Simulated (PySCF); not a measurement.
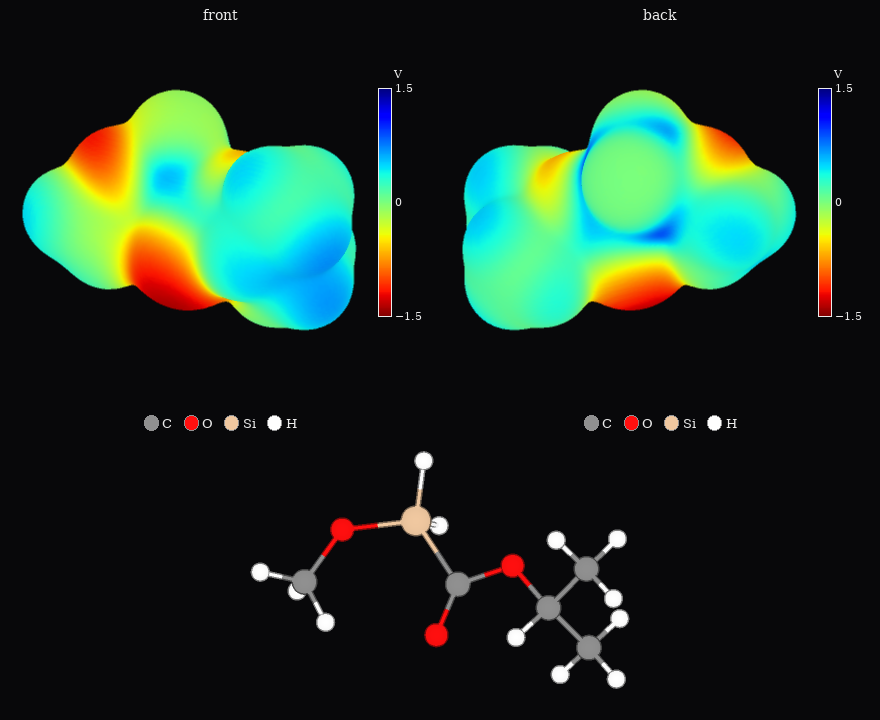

*C$_{5}$H$_{12}$O$_{3}$Si (SMILES CO[SiH2]C(=O)OC(C)C). The molecular electrostatic potential painted on the density surface at 0.001 e/bohr³, seen from the front and from behind; the colour scale runs from red (negative) to blue (positive). The bare structure is drawn below in the same view.*

Geometry: GFN2-xTB.

Theory: PBE0/pcSseg-1, SCF density, gas phase, non-relativistic (PySCF).

```xyz
21

C     3.8570    0.7063   -0.5396
O     3.3152    0.2457    0.6711
Si    2.0218   -0.6681    0.9811
C     0.4957   -0.0004    0.0163
O     0.5677    0.6083   -1.0297
O    -0.6518   -0.2634    0.6377
C    -1.8803    0.2124    0.0510
C    -2.4201   -0.8272   -0.9250
C    -2.8448    0.4842    1.1959
H     3.0690    1.0403   -1.2150
H     4.4301   -0.0883   -1.0219
H     4.5209    1.5404   -0.3097
H     2.1796   -2.0681    0.5716
H     1.8726   -0.4534    2.4088
H    -1.6509    1.1394   -0.4910
H    -1.7014   -0.9977   -1.7230
H    -2.6021   -1.7663   -0.4072
H    -3.3505   -0.4741   -1.3612
H    -3.7803    0.8757    0.8067
H    -2.4161    1.2081    1.8842
H    -3.0404   -0.4369    1.7394
```

Question: Describe the electrostatic potential map.

Answer: The most negative region (about −1.3 V) lies over O5, the most positive (about +0.8 V) over Si3. O5 is a likely acceptor of a hydrogen bond.

Question: What dipole moment does the calculation give?

Answer: Its dipole moment is 1.42 D.

Timing: the PBE0/pcSseg-1 NMR shielding run behind this (21 atoms in its input) needed 96 s of wall time on one thread of Arm Neoverse N1, with a peak memory of 0.93 GiB. The host was shared with other jobs, which can slow a run.
